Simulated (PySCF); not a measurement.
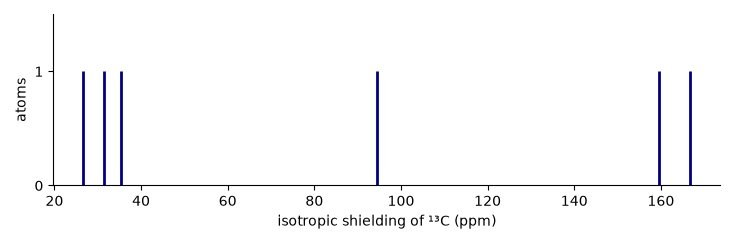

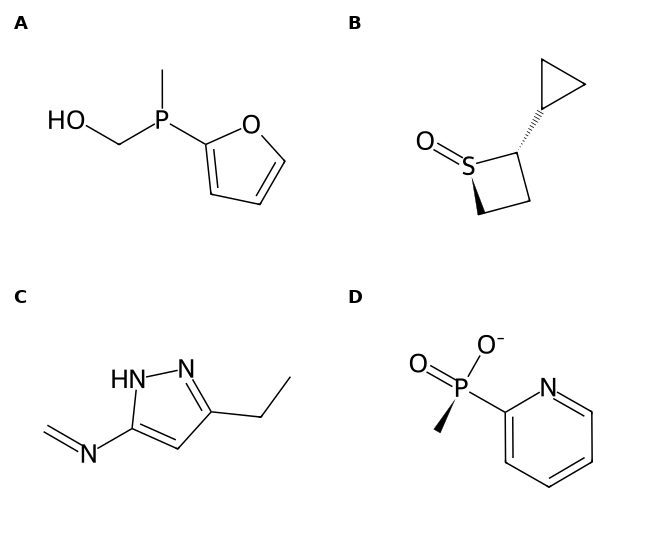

The sticks are computed shieldings of one of the molecules, for one fixed geometry (GFN2-xTB) with near-equal lines merged to their mean. Low shielding means a high chemical shift. Method: GIAO PBE0/pcSseg-1 NMR shielding, non-relativistic, gas phase (PySCF 2.14.0).

Which molecule gives this pattern?

C, `C=Nc1cc(CC)n[nH]1`. Its 6 C atoms give lines at 26.7, 31.5, 35.5, 94.6, 159.6, 166.7 ppm.

Run times: 4 timed runs behind this (PBE0/pcSseg-1 NMR shielding) took 22 to 70 s of wall time each, on one thread of various AMD EPYC and Intel Xeon processors. Shared hosts.
